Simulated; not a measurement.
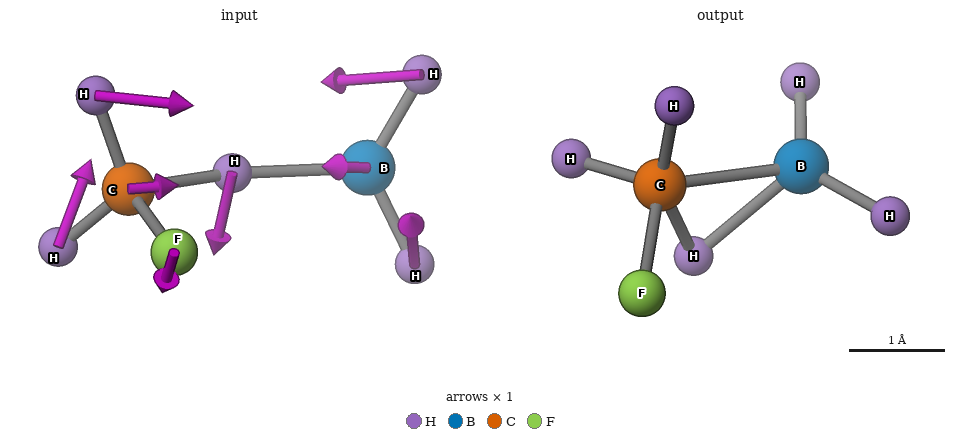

The structure of CH5BF (multiplicity 2) before (left) and after (right) a constrained relaxation, at one scale. The purple arrows give the displacements, at their true length.

The picture is a ball-and-stick view, seen at a tilt.

The reaction that was planned forms H1–C3 and breaks H1–B2 (atoms numbered from 1 in input order).

Level of theory: UKS PBE0-D4/def2-SVP.

Input file:
```yaml
crystal:
  periodic: [false, false, false]
  atoms:
    - {symbol: H, position_ang: [0.082600, -0.347800, -0.042500]}
    - {symbol: B, position_ang: [0.197900, -0.830900, 1.388600]}
    - {symbol: C, position_ang: [-0.106400, 0.486700, -1.145800]}
    - {symbol: F, position_ang: [-0.684100, 1.613900, -0.654300]}
    - {symbol: H, position_ang: [1.222500, -0.621900, 1.895500]}
    - {symbol: H, position_ang: [-0.798600, -1.018800, 1.950500]}
    - {symbol: H, position_ang: [0.870700, 0.724400, -1.556700]}
    - {symbol: H, position_ang: [-0.784600, -0.005700, -1.835300]}
basis:
  gaussian: {orbitals: def2-SVP}
magnetization: {spin_polarized: true, initial_magnetization: 1}
hamiltonian: {xc: pbe0, dispersion: d4}
relax: {f_tol: 0.08, max_steps: 120, escape_saddle: false, constraints: [{distance: [0, 2]}, {distance: [0, 1]}]}
```

Question: What changed between the two?

Answer: H6 moves most after the best rigid fit: 1.32 Å. By element the largest moves are H 1.32 Å, F 0.68 Å, B 0.65 Å, C 0.57 Å. Some distances before and after: B2–C3 2.873 → 1.690 Å, B2–H5 1.162 → 1.203 Å, C3–H7 1.086 → 1.125 Å, C3–H8 1.085 → 1.106 Å. Bond angles that change, for instance: H1–C3–H7 107.9° → 153.2°, H1–C3–H8 108.4° → 88.1°, H1–C3–F4 105.5° → 91.1°. The optimiser took 22 steps.

The PBE0-D4/def2-SVP run behind this (8 atoms in its input) took 28 s of wall time on 2 threads (processor not recorded). The program was a development build.
